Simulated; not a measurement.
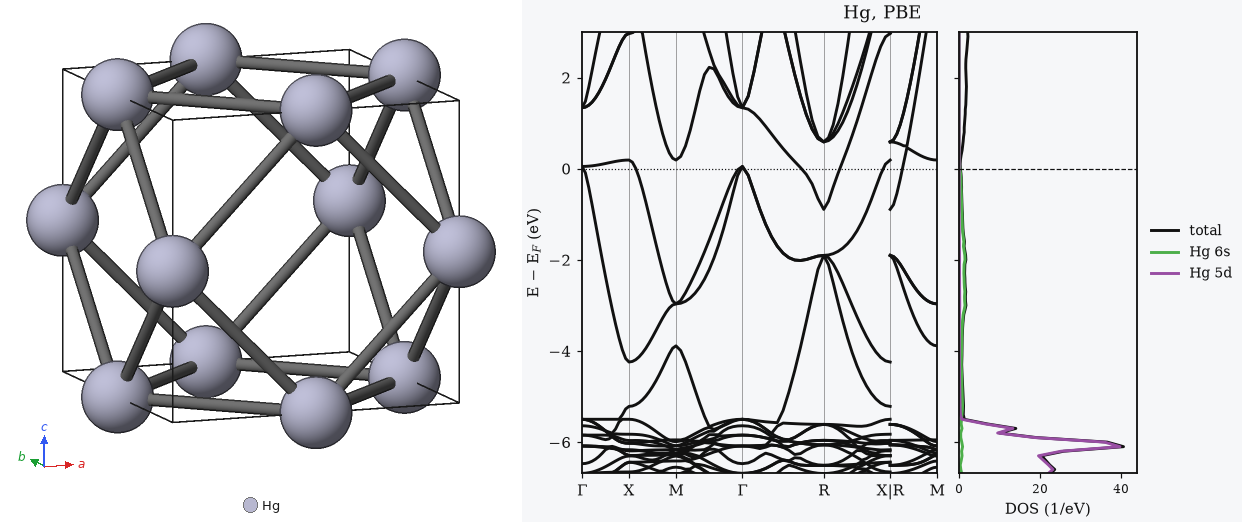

Band structure and density of states of Hg, space group Pm-3m (No. 221), 3 atoms in the cell, beside the structure. Level of theory: DFT PBE, scalar-relativistic, plane waves, PAW, no spin polarisation, 10×10×10 k mesh, 420 eV cutoff, Gaussian smearing of 0.1 eV. Energies are counted from the Fermi level. The partial curves are projected on Löwdin-orthogonalised atomic shells; they sum to less than the total at higher energies, where shells without a projector contribute.

A metal: bands cross the Fermi level along this path. The last band that the electron count would fill rises to 0.19 eV above the Fermi level at X, leaving holes there, and the next band dips to 0.89 eV below it at R, holding electrons: an overlap of 1.08 eV. The density of states at the Fermi level is about 0.37 per eV and cell (mean within 0.25 eV), or 0.12 per atom. The tallest peak in the window is at −6.1 eV; by projected weight it is Hg 5d almost alone.

The structure is an invented one, so it need not be a known or stable phase. The starting guess was a poor one. Spin-orbit coupling is left out, which matters for Hg.

Timing: the PBE single point behind this (3 atoms in its input) took 33 s (wall time) on one thread of Arm Neoverse V1, with a peak memory of 0.48 GiB. Launch command: `dft run input.yaml --threads 1 --pin off --max-ram 2560MiB --backend cpu --events-out ev --progress --plain --runs-dir out`. The host was shared with other jobs. The program was a development build.
